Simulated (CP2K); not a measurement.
**BNH3F3 (SMILES [NH3+][B-](F)(F)F): PM6**

Aim: the vertical ionisation energy of BNH3F3 at PM6, from 2 runs. 

The results are computed with CP2K 2026.2.

2 further runs of the same task are left out: 2 set aside as unsound or not needed.

**1. The structure to begin with**

BNH3F3: 8 atoms, total charge 0, spin state singlet. As SMILES, `[NH3+][B-](F)(F)F`. The coordinates come from a PBE0-D4/def2-TZVP relaxation.

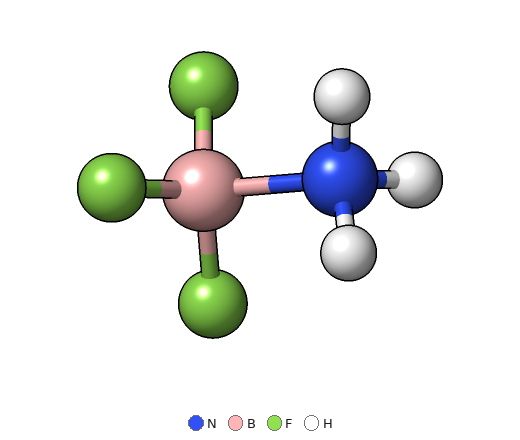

The structure, seen from a chosen angle (nitrogen blue, boron pink, fluorine green, hydrogen white).

**2. Energy and forces at PM6**

Contents of molecule.xyz:

```xyz
8

N     -0.501800    -0.052400     0.645700
B      0.531500     0.038700    -0.668100
F      1.521100    -0.860400    -0.378100
F     -0.251400    -0.312100    -1.733900
F      0.943600     1.343300    -0.679400
H     -1.280300     0.587300     0.522000
H     -0.006300     0.194600     1.496700
H     -0.864300    -0.996100     0.739300
```

Contents of run.py:

```python
import numpy as np
from ase.io import read
from ase.calculators.cp2k import CP2K

atoms = read("molecule.xyz")
atoms.set_cell([10.8, 10.3, 11.2])
atoms.center()
template = """
&FORCE_EVAL
 METHOD Quickstep
 &DFT
  CHARGE 0
  MULTIPLICITY 1
  &QS
   METHOD PM6
   EPS_DEFAULT 1.0E-10
   &SE
    &COULOMB
     CUTOFF [angstrom] 50
     RC_RANGE [angstrom] 0
    &END COULOMB
    &EXCHANGE
     CUTOFF [angstrom] 50
     RC_RANGE [angstrom] 0
    &END EXCHANGE
   &END SE
  &END QS
  &POISSON
   PERIODIC NONE
   POISSON_SOLVER ANALYTIC
  &END POISSON
  &SCF
   SCF_GUESS ATOMIC
   EPS_SCF 1.0E-06
   MAX_SCF 100
   ADDED_MOS 4
   &DIAGONALIZATION
    ALGORITHM STANDARD
   &END DIAGONALIZATION
   &MIXING
    METHOD DIRECT_P_MIXING
    ALPHA 0.4
   &END MIXING
  &END SCF
  &PRINT
   &MOMENTS
    PERIODIC F
    REFERENCE COM
    MAX_MOMENT 1
   &END MOMENTS
   &MO ON
    ENERGIES T
    OCCUPATION_NUMBERS T
    NDIGITS 6
    &EACH
     QS_SCF 0
    &END EACH
    ADD_LAST NUMERIC
   &END MO
   &HIRSHFELD OFF
   &END HIRSHFELD
  &END PRINT
 &END DFT
 &SUBSYS
 &END SUBSYS
&END FORCE_EVAL
"""
cp2k = CP2K(command="cp2k.psmp -s", label="molecule", inp=template, basis_set=None, basis_set_file=None, potential_file=None, pseudo_potential=None, xc=None, cutoff=None, max_scf=None, charge=None, uks=False,
            force_eval_method=None, print_level="LOW", poisson_solver=None, stress_tensor=False)
atoms.calc = cp2k
print("E / eV:", round(atoms.get_potential_energy(), 6))
forces = atoms.get_forces()
print(np.array2string(forces, precision=5, suppress_small=True))
print("largest force / (eV/A): %.4f" % np.linalg.norm(forces, axis=1).max())
```

Command:

```console
$ OMP_NUM_THREADS=1 python run.py
```

The log of the run:

```text
E / eV: -1695.666358
[[ 0.04516  0.00254 -0.05452]
 [-0.14436 -0.01107  0.18107]
 [-0.22139  0.41279 -0.39701]
 [ 0.55635  0.17256  0.19786]
 [ 0.03141 -0.55452 -0.2649 ]
 [-0.16365  0.07947  0.06023]
 [ 0.00437  0.02681  0.18815]
 [-0.1079  -0.12857  0.08913]]
largest force / (eV/A): 0.6154
```

molecule.out:

```text
CP2K| version string:                                       CP2K version 2026.2
 CP2K| Input file name                                              molecule.inp

 GLOBAL| Basis set file name                                           BASIS_SET
 GLOBAL| Potential file name                                           POTENTIAL
 GLOBAL| Coordinate file name                                      __STD_INPUT__
 GLOBAL| Method name                                                        CP2K
 GLOBAL| Project name                                                   molecule
 GLOBAL| Run type                                                   ENERGY_FORCE
 GLOBAL| FFT library                                                       FFTW3
 GLOBAL| Diagonalization library                                       ScaLAPACK
 GLOBAL| Global print level                                                  LOW
 GLOBAL| Total number of message passing processes                             1
 GLOBAL| Number of threads for this process                                    1
 GLOBAL| CPU model name                                 Intel(R) Xeon(R) 6975P-C

 GENERATE|  Preliminary Number of Bonds generated:                             0
 GENERATE|  Achieved consistency in connectivity generation.

[... 3 lines left out ...]
 *** WARNING in qs_kind_types.F:2264 :: Information provided in the input ***
[... 5 lines left out ...]
 *** WARNING in qs_kind_types.F:2264 :: Information provided in the input ***
[... 76 lines left out ...]
  *** SCF run converged in    18 steps ***
[... 9 lines left out ...]
  Heat of formation [kcal/mol]:                              -298.50587768349470
[... 14 lines left out ...]
 SE_DIPOLE| Moment [a.u.]           1.67120806       0.14756535      -2.12531954
[... 1 line left out ...]
 SE_DIPOLE| Derivative [a.u.]       0.00000000       0.00000000       0.00000000
[... 27 lines left out ...]
 -------------------------------------------------------------------------------
```

Run time: 1.6 s. Hardware: 1 thread of Intel Xeon 6975P-C (Granite Rapids), shared host; peak memory 0.18 GiB.

**3. The doublet cation at the same level**

molecule.xyz is that of step 2.

Contents of cp2k_ase.py:

```python
import numpy as np
from ase.io import read
from ase.calculators.cp2k import CP2K

atoms = read("molecule.xyz")
atoms.set_cell([10.8, 10.3, 11.2])
atoms.center()
cp2k_input = """
&FORCE_EVAL
  METHOD QUICKSTEP
  &DFT
    CHARGE 1
    MULTIPLICITY 2
    LSD T
    &QS
      METHOD PM6
      EPS_DEFAULT 1.0E-10
      &SE
        &COULOMB
          CUTOFF [angstrom] 50
          RC_RANGE [angstrom] 0
        &END COULOMB
        &EXCHANGE
          CUTOFF [angstrom] 50
          RC_RANGE [angstrom] 0
        &END EXCHANGE
      &END SE
    &END QS
    &POISSON
      PERIODIC NONE
      POISSON_SOLVER ANALYTIC
    &END POISSON
    &SCF
      SCF_GUESS ATOMIC
      EPS_SCF 1.0E-06
      MAX_SCF 80
      ADDED_MOS 8
      &DIAGONALIZATION
        ALGORITHM STANDARD
      &END DIAGONALIZATION
      &MIXING
        METHOD DIRECT_P_MIXING
        ALPHA 0.4
      &END MIXING
    &END SCF
    &PRINT
      &MOMENTS
        PERIODIC F
        REFERENCE COM
        MAX_MOMENT 1
      &END MOMENTS
      &MO ON
        ENERGIES T
        OCCUPATION_NUMBERS T
        NDIGITS 6
        &EACH
          QS_SCF 0
        &END EACH
        ADD_LAST NUMERIC
      &END MO
      &HIRSHFELD OFF
      &END HIRSHFELD
    &END PRINT
  &END DFT
  &SUBSYS
  &END SUBSYS
&END FORCE_EVAL
"""
cp2k = CP2K(command="cp2k.psmp -s", label="calc", inp=cp2k_input, basis_set=None, basis_set_file=None, potential_file=None, pseudo_potential=None, xc=None, cutoff=None, max_scf=None, charge=None, uks=False,
            force_eval_method=None, print_level="LOW", poisson_solver=None, stress_tensor=False)
atoms.calc = cp2k
print("E / eV:", round(atoms.get_potential_energy(), 6))
forces = atoms.get_forces()
print(np.array2string(forces, precision=5, suppress_small=True))
print("largest force / (eV/A): %.4f" % np.linalg.norm(forces, axis=1).max())
```

Command:

```console
$ OMP_NUM_THREADS=1 python cp2k_ase.py
```

The log of the run:

```text
E / eV: -1682.616603
[[-1.81926 -0.16137  2.31454]
 [ 2.35857  0.20873 -2.99909]
 [-1.13903  0.86287 -0.06368]
 [ 0.5919   0.3272   1.26082]
 [-0.57544 -1.29005  0.23091]
 [-0.3069   0.6033  -0.60087]
 [ 0.82623  0.2533   0.26502]
 [ 0.06393 -0.80397 -0.40765]]
largest force / (eV/A): 3.8211
```

calc.out:

```text
CP2K| version string:                                       CP2K version 2026.2
 CP2K| Input file name                                                  calc.inp

 GLOBAL| Basis set file name                                           BASIS_SET
 GLOBAL| Potential file name                                           POTENTIAL
 GLOBAL| Coordinate file name                                      __STD_INPUT__
 GLOBAL| Method name                                                        CP2K
 GLOBAL| Project name                                                       calc
 GLOBAL| Run type                                                   ENERGY_FORCE
 GLOBAL| FFT library                                                       FFTW3
 GLOBAL| Diagonalization library                                       ScaLAPACK
 GLOBAL| Global print level                                                  LOW
 GLOBAL| Total number of message passing processes                             1
 GLOBAL| Number of threads for this process                                    1
 GLOBAL| CPU model name                                 Intel(R) Xeon(R) 6975P-C

 GENERATE|  Preliminary Number of Bonds generated:                             0
 GENERATE|  Achieved consistency in connectivity generation.

[... 3 lines left out ...]
 *** WARNING in qs_kind_types.F:2264 :: Information provided in the input ***
[... 5 lines left out ...]
 *** WARNING in qs_kind_types.F:2264 :: Information provided in the input ***
[... 17 lines left out ...]
 *** warning.                                                              ***
[... 72 lines left out ...]
  *** SCF run converged in    19 steps ***
[... 9 lines left out ...]
  Heat of formation [kcal/mol]:                                 2.42864646143435
[... 26 lines left out ...]
 SE_DIPOLE| Moment [a.u.]           2.13976895       0.18871020      -2.72064448
[... 1 line left out ...]
 SE_DIPOLE| Derivative [a.u.]       0.00000000       0.00000000       0.00000000
[... 27 lines left out ...]
 -------------------------------------------------------------------------------
```

Wall time 1.9 s (1 thread of Intel Xeon 6975P-C (Granite Rapids), shared host); peak memory 0.18 GiB.

**4. Results**

At PM6:

| quantity | value |
| --- | --- |
| singlet BNH3F3: total energy | -62.31459 Eh |
| singlet BNH3F3: dipole moment | 6.88 D |
| singlet BNH3F3: HOMO energy | -13.30 eV |
| singlet BNH3F3: LUMO energy | 1.18 eV |
| singlet BNH3F3: HOMO–LUMO gap | 14.49 eV |
| singlet BNH3F3: heat of formation | -298.5 kcal/mol |
| doublet cation: total energy | -61.83503 Eh |
| doublet cation: HOMO energy (highest over α and β) | -20.16 eV |
| doublet cation: LUMO energy (lowest over α and β) | -12.78 eV |
| doublet cation: heat of formation | 2.4 kcal/mol |
| vertical ionisation energy (to the doublet cation) | 13.050 eV |

**Reading.** The vertical ionisation energy comes to 13.05 eV (301 kcal/mol).
